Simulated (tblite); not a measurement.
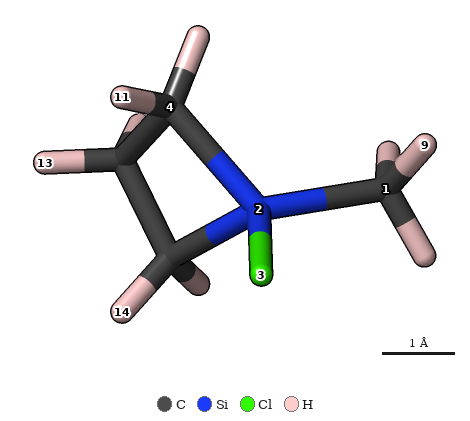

The starting structure (stick view, seen at a tilt; atoms are numbered from 1 in the order of the input).

## Molecular dynamics, with input and output: C₄H₉ClSi (part 1 of 2)

System: C₄H₉ClSi, SMILES C[Si]1(Cl)CCC1.
Method: GFN2-xTB Langevin dynamics, gas phase (tblite 0.8.0).

**The input**
```
{"job": {"dt": 1.5, "steps": 5000, "equilibration": 400, "friction": 0.005, "h_mass": 4.0, "temperature": 800, "xc": "GFN2-xTB", "basis": "xTB", "kind": "md"}, "charge": 0, "multiplicity": 1}
C      2.149372     0.298528    -0.306836
Si     0.595597     0.144238     0.774452
Cl     1.120145     0.377927     2.725129
C     -0.983332     1.058865     0.193183
C     -1.628085    -0.277859    -0.232194
C     -0.623081    -1.278783     0.377331
H      1.910506     0.195722    -1.360097
H      2.876188    -0.466911    -0.051795
H      2.625892     1.263758    -0.163988
H     -0.891353     1.775820    -0.618405
H     -1.540938     1.544207     0.991131
H     -1.658271    -0.368309    -1.316385
H     -2.640216    -0.403845     0.147126
H     -1.028972    -1.781170     1.252607
H     -0.301106    -2.050229    -0.317262
```

The first line tells a small driver script what to run in tblite; the rest is the geometry in Å.

Hardware: 1 CPU thread, shared host.

Launch command:
```bash
OMP_NUM_THREADS=1 python <driver script> task.json out
```

**What the program printed**
```
t/fs     T/K   E - E0/eV
     0.0    797.9     0.0000
   337.5    929.4     1.6823
   675.0    541.7     0.9700
  1012.5    899.7     1.2950
  1350.0    461.9     1.3094
  1687.5    843.0     1.2652
  2025.0    635.4     1.7323
  2362.5    979.9     1.0512
  2700.0    563.5     1.1722
  3037.5    613.8     1.3858
  3375.0    765.9     1.7500
  3712.5    911.5     1.7004
  4050.0    890.1     1.6010
  4387.5    676.5     1.3606
  4725.0    891.4     0.9348
  5062.5    798.0     0.5694
  5400.0    759.7     1.3384
  5737.5    721.0     1.5621
  6075.0    838.4     1.1098
  6412.5    733.5     1.2352
  6750.0    937.5     1.5720
  7087.5    877.3     1.4536
  7425.0    643.9     1.7146
  7762.5    776.2     1.2285
  8100.0    803.2     1.4065
```

**Trajectory as extended XYZ (Å, eV, eV/Å), 25 frames, from step=0 to step=5400**
```
15
Properties=species:S:1:pos:R:3:forces:R:3 step=0 time_fs=0.0 energy=-529.04718 temperature=797.9
C     2.1494    0.2985   -0.3068   -0.0010   0.0000   0.0000
Si    0.5956    0.1442    0.7745    0.0020  -0.0020   0.0020
Cl    1.1201    0.3779    2.7251   -0.0010   0.0000  -0.0020
C    -0.9833    1.0589    0.1932    0.0010  -0.0010   0.0010
C    -1.6281   -0.2779   -0.2322    0.0010   0.0000   0.0010
C    -0.6231   -1.2788    0.3773    0.0020   0.0020   0.0010
H     1.9105    0.1957   -1.3601    0.0000  -0.0010   0.0000
H     2.8762   -0.4669   -0.0518    0.0000   0.0020   0.0000
H     2.6259    1.2638   -0.1640    0.0010  -0.0010   0.0000
H    -0.8914    1.7758   -0.6184    0.0000   0.0010  -0.0020
H    -1.5409    1.5442    0.9911   -0.0030   0.0020   0.0000
H    -1.6583   -0.3683   -1.3164    0.0000   0.0020  -0.0020
H    -2.6402   -0.4038    0.1471   -0.0010  -0.0010   0.0000
H    -1.0290   -1.7812    1.2526    0.0010  -0.0020   0.0010
H    -0.3011   -2.0502   -0.3173   -0.0010  -0.0010  -0.0010
15
Properties=species:S:1:pos:R:3:forces:R:3 step=225 time_fs=337.5 energy=-527.36484 temperature=929.4
C     1.7417    1.3906   -1.1224   -0.0110  -1.7160  -1.1370
Si    0.4156    0.4403   -0.0429   -1.6420   0.2600   0.3420
Cl    1.3055   -0.2060    1.7381    0.0260   0.4950  -0.3250
C    -1.3846    1.3842   -0.0758    0.7150  -5.0620   1.3510
C    -2.1467   -0.0944    0.2711    0.1920   1.9030  -1.1560
C    -0.9943   -0.9733   -0.1961    1.7780   0.6370  -1.4640
H     1.5711    2.4056   -0.8969   -0.2610   1.2150  -0.2930
H     1.8561    1.2192   -2.2965   -0.4320   0.2480   2.6820
H     2.6678    1.1598   -0.6098    0.4110  -0.1680  -0.4620
H    -1.5279    1.4457   -1.1082   -0.5800   0.8400  -1.2360
H    -1.7262    2.1268    0.5446   -0.4790   1.7800   0.8840
H    -3.1121   -0.1146   -0.3605    1.4330  -0.3110   1.0530
H    -2.3674   -0.3367    1.3391    0.1450   0.7750  -0.9370
H    -0.7278   -1.8091    0.4642   -0.5630  -0.0930  -0.9160
H    -0.9525   -1.1208   -1.3267   -0.7310  -0.8020   1.6160
15
Properties=species:S:1:pos:R:3:forces:R:3 step=450 time_fs=675.0 energy=-528.07715 temperature=541.7
C     1.1786    1.9655   -0.4531   -0.2990  -1.5590   3.1940
Si    0.4464    0.2467    0.2633    0.0590   1.1310  -0.6160
Cl    1.8697   -0.5762    1.4530    0.0190  -0.0230   0.1080
C    -1.3876    0.4096    0.8136    0.9100  -0.1500  -2.1250
C    -1.7705   -0.4831   -0.5410   -0.6380   0.2260   3.9420
C    -0.4620   -0.9446   -1.0027    3.0240   1.8670  -0.1190
H     1.5930    2.5401    0.4302   -0.7560  -0.3230  -1.2580
H     0.4710    2.4546   -1.0489   -0.6500   0.8720  -0.4220
H     1.9807    1.6221   -1.0074    1.6220  -0.1340  -1.2740
H    -1.7882    1.4353    0.8369   -0.0730  -0.6610  -0.0840
H    -1.4136   -0.0098    1.7907   -1.0070  -0.6700   0.4210
H    -2.2118    0.1960   -1.1799   -1.1080   1.0220  -1.3140
H    -2.3929   -1.3239   -0.2802   -0.5820   0.0200   0.0490
H    -0.1855   -1.9600   -0.8775   -0.1510  -0.8040  -0.2500
H    -0.1631   -0.5202   -1.9665   -0.3700  -0.8140  -0.2510
15
Properties=species:S:1:pos:R:3:forces:R:3 step=675 time_fs=1012.5 energy=-527.75220 temperature=899.7
C     1.2046    1.6817    0.5722   -6.3670  -1.3140  -3.8510
Si    0.7751   -0.2344    0.8373   -0.6210   0.9900  -0.2790
Cl    2.2799   -1.1045    1.8542    0.1210  -0.1720   0.0250
C    -1.0554   -0.2449    1.4890    1.0970  -0.2070  -0.6910
C    -1.5186   -0.9704    0.1977    1.2010  -1.1660   1.9750
C    -0.1843   -1.1776   -0.5503   -0.9400  -0.5760   0.5230
H     2.1142    1.8208    0.8977    4.2900   1.3510   1.1010
H     0.4048    2.2463    1.0955    0.9240  -0.1990  -0.0070
H     0.9441    1.9856   -0.6006    1.2970  -0.7170   2.7910
H    -1.4131    0.7245    1.2329   -0.3020   1.0570   1.1990
H    -1.3145   -0.6019    2.4914   -0.2250   0.0970  -0.6300
H    -2.1760   -0.3372   -0.2677   -1.5360   1.2290  -1.4940
H    -2.0275   -1.8740    0.4547   -0.2600  -0.8030  -0.1190
H    -0.0872   -2.2706   -0.5918    0.7060   0.4120  -0.2780
H    -0.3138   -0.7769   -1.5437    0.6150   0.0180  -0.2640
15
Properties=species:S:1:pos:R:3:forces:R:3 step=900 time_fs=1350.0 energy=-527.73781 temperature=461.9
C     1.2481    0.6435    1.5298   -0.4300  -1.3380   0.8600
Si    0.2957   -0.7610    0.6232    0.8010   0.4670  -0.1370
Cl    0.7778   -2.3821    1.6490    0.3290  -1.1090   0.4390
C    -1.5500   -0.6756    0.5206   -0.6350   1.9110  -2.0980
C    -1.4857   -1.5698   -0.7263   -0.5100  -0.3980   0.4290
C    -0.1485   -1.1419   -1.2847    0.9290   1.5540   1.2310
H     0.4619    1.3684    1.9869    2.1030  -1.2120  -0.4260
H     1.7515    1.0264    0.6928    0.7120   1.5230  -0.5650
H     2.1064    0.1427    2.1619   -2.0930   1.4250  -0.5680
H    -1.9372    0.2885    0.0313    0.5390  -0.7950   1.3030
H    -2.1676   -0.9227    1.3349   -0.7760  -0.4840   0.6770
H    -2.4036   -1.4527   -1.2769   -0.0450  -0.1930  -0.7770
H    -1.3394   -2.5955   -0.4188   -0.4150  -0.4960  -0.0810
H     0.3738   -1.7453   -1.9874    0.2750  -0.9820  -0.0720
H    -0.0745   -0.1448   -1.7234   -0.7840   0.1260  -0.2160
15
Properties=species:S:1:pos:R:3:forces:R:3 step=1125 time_fs=1687.5 energy=-527.78194 temperature=843.0
C     1.1837    0.0282    2.6556    2.0980  -2.6410   0.1090
Si    0.4891   -1.3148    1.4246    0.7580   0.8050   0.2710
Cl    1.0402   -3.1751    1.8401    0.7070  -0.8230   0.2620
C    -1.3106   -1.4482    0.9694    1.2360   2.4860  -0.8560
C    -1.0559   -0.3524   -0.1716   -1.0600  -2.7980  -0.5450
C     0.4450   -0.6434   -0.3615    0.5730   2.8580   0.2070
H     0.4919    0.8566    2.7874    0.7040  -0.2200   0.3060
H     2.2112    0.2628    2.1769   -1.7400   0.3800   0.9150
H     1.5100   -0.6062    3.6221   -1.0800   1.8960  -1.6660
H    -1.9969   -1.2405    1.7019   -1.8360   1.3920   1.6630
H    -1.5686   -2.4249    0.7632   -0.3650  -1.9220  -1.6810
H    -1.2709    0.6142    0.1393   -0.0690   1.5930   1.1410
H    -1.7356   -0.4616   -1.0529    0.7670  -0.4390   0.2910
H     0.5651   -1.2495   -1.2079    0.4170  -1.0950  -0.7970
H     1.0857    0.3130   -0.5788   -1.1090  -1.4710   0.3800
15
Properties=species:S:1:pos:R:3:forces:R:3 step=1350 time_fs=2025.0 energy=-527.31490 temperature=635.4
C     1.0102   -1.8495    3.1343    1.1470  -0.0720  -0.1600
Si    0.5908   -1.9847    1.3049    0.4200   0.0410   0.3540
Cl    0.3989   -4.0141    1.4437   -0.3730  -0.3090  -0.9590
C    -0.5904   -0.6348    0.5930    3.8590   2.0950  -0.4920
C     0.6699   -0.5309   -0.5893   -2.8340   0.1880  -0.0240
C     1.9226   -1.0676    0.1806   -4.5740   1.1260   1.9190
H     1.8853   -1.2248    3.3233   -0.2860  -0.1000   0.1460
H     1.1923   -2.8488    3.5093    0.2870   0.0910   0.2500
H     0.1811   -1.4874    3.6588   -0.9700   0.7400   0.8960
H    -0.3935    0.4268    1.1203   -0.5920  -2.3900  -0.5330
H    -1.6379   -0.6358    0.3439    0.1980  -0.4410  -0.4640
H     0.7218    0.5145   -0.8421    0.3030   0.3990  -0.2050
H     0.2764   -1.0386   -1.5346    1.0420   0.1090   1.3700
H     2.6110   -1.4972   -0.4387    1.7610  -0.7360  -0.9630
H     2.1930   -0.2379    0.8835    0.6140  -0.7410  -1.1340
15
Properties=species:S:1:pos:R:3:forces:R:3 step=1575 time_fs=2362.5 energy=-527.99598 temperature=979.9
C     1.3874   -3.5771    2.1485    0.5730  -0.9770  -2.5160
Si    0.7344   -3.2436    0.3512   -1.4070   0.1420   0.7280
Cl   -0.9459   -4.5636    0.1648    0.9220   0.6120  -0.1060
C     0.3389   -1.4071   -0.2070    1.3970  -0.7390  -2.1200
C     1.6754   -1.4592   -1.1446   -3.2080  -1.7070   0.0530
C     2.1675   -2.9064   -0.8791   -0.8220   3.3920   4.5370
H     2.0764   -2.8259    2.3653    1.2380   1.0690   0.4120
H     1.9057   -4.5442    2.1484   -0.2010   0.2770   0.1570
H     0.6638   -3.5540    2.8778   -1.6590  -0.1630   1.3630
H     0.4235   -0.5781    0.4535   -0.2320   0.2870   0.7240
H    -0.4736   -1.2175   -0.9405    0.0890  -0.3110   1.0170
H     2.2220   -0.5817   -1.0226    1.4320   0.7320   0.3100
H     1.2854   -1.5294   -2.1479    0.0610   0.5980  -0.5580
H     2.1776   -3.4484   -1.6917    0.7620  -2.6340  -3.8460
H     3.0381   -2.8199   -0.2703    1.0540  -0.5790  -0.1550
15
Properties=species:S:1:pos:R:3:forces:R:3 step=1800 time_fs=2700.0 energy=-527.87494 temperature=563.5
C     0.4588   -3.8474    2.0763   -0.1300  -1.6110  -0.8060
Si    0.4566   -3.8964    0.1317   -3.9580   1.7180   1.1440
Cl   -1.4197   -4.2121   -0.7646    0.8000  -0.0270   0.4450
C     1.3450   -2.3601   -0.5892   -0.0590  -1.4400   0.2100
C     2.3980   -3.2886   -1.1814    1.0220  -0.8990   0.8090
C     2.0075   -4.5964   -0.4075    3.6750   0.0980   0.1860
H    -0.4189   -4.4241    2.4597    0.9590   0.8470   0.0340
H     0.6882   -2.9413    2.5735   -0.9300   1.1510   0.1300
H     1.3905   -4.3545    2.3163   -0.2180  -0.8520   0.2240
H     1.6661   -1.7024    0.1556    0.6000   1.1320   0.7710
H     0.8243   -1.8925   -1.3650   -0.6490   1.1680  -0.8370
H     3.5025   -3.0352   -1.2497   -1.3280  -0.0600   0.5910
H     2.0630   -3.4753   -2.1546   -0.0900  -0.2010  -1.7470
H     2.3299   -5.4857   -0.8895   -0.2360  -0.7890  -0.4530
H     2.5135   -4.5849    0.5857    0.5420  -0.2330  -0.7000
15
Properties=species:S:1:pos:R:3:forces:R:3 step=2025 time_fs=3037.5 energy=-527.66137 temperature=613.8
C    -0.0398   -3.9062    1.9798   -2.0720  -1.1130   1.6010
Si    0.5134   -4.1326    0.2070   -0.0960   2.1550  -0.6110
Cl   -0.7869   -5.1104   -0.9986   -0.1260  -0.0700   0.0420
C     1.3858   -2.3716   -0.6430   -1.4500  -3.0090   2.1840
C     2.7149   -3.0102   -0.3303    1.2340  -0.9400  -1.5010
C     2.3267   -4.4886   -0.1030    0.1620  -0.1650   1.2870
H    -0.2871   -4.8840    2.4669    0.1270   0.2020  -0.6770
H    -1.0922   -3.3848    2.1282    2.5790  -0.2720  -0.2610
H     0.8158   -3.6306    2.6063   -0.7010   0.9380  -0.2150
H     1.1542   -1.4207   -0.2867   -0.1590   1.3050   0.3800
H     0.9328   -2.6166   -1.5660    0.6270   0.5470  -1.4530
H     3.2936   -2.8432    0.5490   -0.3210   1.4650   0.8350
H     3.4502   -2.8219   -1.1481   -0.3930  -0.4720   0.1500
H     2.4834   -5.1218   -0.9307    0.4420  -0.7460  -0.8060
H     2.7805   -4.9258    0.8198    0.1450   0.1740  -0.9560
15
Properties=species:S:1:pos:R:3:forces:R:3 step=2250 time_fs=3375.0 energy=-527.29714 temperature=765.9
C    -1.4142   -4.6128    0.4665   -2.9510   1.4380  -0.5760
Si   -0.0129   -4.0772   -0.6746    2.4780   0.1640   1.8080
Cl   -0.4950   -4.6673   -2.5185   -0.0870  -0.0320  -0.4410
C     1.3375   -2.5752   -0.3908   -0.9720  -3.0100  -3.0320
C     2.3965   -3.6745    0.0956   -0.7930   2.1800  -2.1200
C     1.5298   -4.8683    0.2629   -1.1160  -1.2520   1.9000
H    -1.4809   -5.6729    0.3778   -0.2360  -0.7750  -0.4130
H    -2.3674   -4.1405   -0.1021    1.5230  -1.1970   1.5790
H    -1.5638   -4.4764    1.5634    0.6100   0.6820  -1.0710
H     0.8257   -1.7598   -0.0139    0.0120   1.2070   2.3260
H     1.5921   -2.1531   -1.3791    0.3950  -0.4550   0.0750
H     2.9543   -3.1924    0.8495    0.7530  -0.4030   1.1470
H     2.9811   -3.8700   -0.7936    0.6640   0.3300  -0.0440
H     1.8850   -5.9118    0.1497    0.4460   0.7910  -1.0280
H     1.3425   -4.9515    1.3500   -0.7280   0.3330  -0.1090
15
Properties=species:S:1:pos:R:3:forces:R:3 step=2475 time_fs=3712.5 energy=-527.34679 temperature=911.5
C    -1.7100   -5.3705   -1.9315   -1.6060   0.7920  -4.5420
Si   -0.1728   -4.4473   -2.6952    1.0880  -0.7410  -0.2180
Cl    0.2634   -3.8633   -4.5919   -0.3860  -0.0710  -0.1460
C     0.4506   -3.2530   -1.3708    1.5170   0.1500  -1.1080
C     0.9938   -4.4697   -0.6199    3.1930   0.9580   0.7620
C     1.4700   -5.2880   -1.8691   -0.3360  -0.2640   0.3770
H    -1.9418   -6.3497   -2.3281    0.4360  -0.1860  -0.0770
H    -2.6971   -4.9013   -1.8338    0.3050   0.5160  -0.7010
H    -1.3918   -5.3795   -1.0121    1.5990  -0.8580   5.0880
H    -0.1375   -2.5751   -0.8778   -2.1510   0.9750   1.5540
H     1.2918   -2.4931   -1.6373   -0.7460  -1.7920  -0.1490
H     0.4273   -5.0358    0.0941   -0.8780   0.0420  -0.1570
H     1.8319   -4.0267    0.0204   -0.3970  -1.0260  -0.5890
H     2.4457   -4.8794   -2.1425   -0.4130   0.4960  -0.5390
H     1.7668   -6.3831   -1.8170   -1.2250   1.0110   0.4430
15
Properties=species:S:1:pos:R:3:forces:R:3 step=2700 time_fs=4050.0 energy=-527.44619 temperature=890.1
C    -1.7732   -5.1149   -3.3958   -0.0870  -0.4900  -0.1660
Si    0.0879   -4.9851   -3.1401    1.1320   0.8090   0.7950
Cl    1.0886   -5.3270   -5.0453   -0.6140   0.2820   1.4760
C     0.3050   -3.4617   -1.9411    0.8480   1.9510  -1.4180
C     1.2963   -4.1241   -0.9856    2.4030   0.6820  -2.8940
C     0.7288   -5.5359   -1.3553    0.9960   0.4260   0.9350
H    -1.8154   -6.0614   -3.9371   -0.8910   0.4000  -0.4750
H    -2.2244   -4.2295   -3.9199    0.3600  -1.2840   0.5150
H    -2.2568   -5.3314   -2.4341   -0.0230   0.4910  -0.4270
H    -0.5656   -3.0848   -1.4353   -0.5770  -0.2970   0.1800
H     0.6886   -2.5544   -2.4496    0.1480  -0.1940   0.3190
H     1.5489   -3.5369   -0.0897   -1.3200  -1.2820   0.5140
H     2.3625   -3.9790   -1.4741   -1.5520  -0.7000   0.2960
H     1.3401   -6.3839   -1.0298   -0.2920   0.0740  -0.2850
H    -0.2125   -5.4824   -0.8483   -0.5340  -0.8660   0.6350
```

Timing: the tblite run behind this (15 atoms in its input) took 36 s of wall time on one thread of Intel Xeon Platinum 8581C, with a peak memory of 0.59 GiB. The machine was shared with other jobs, which can slow a run.
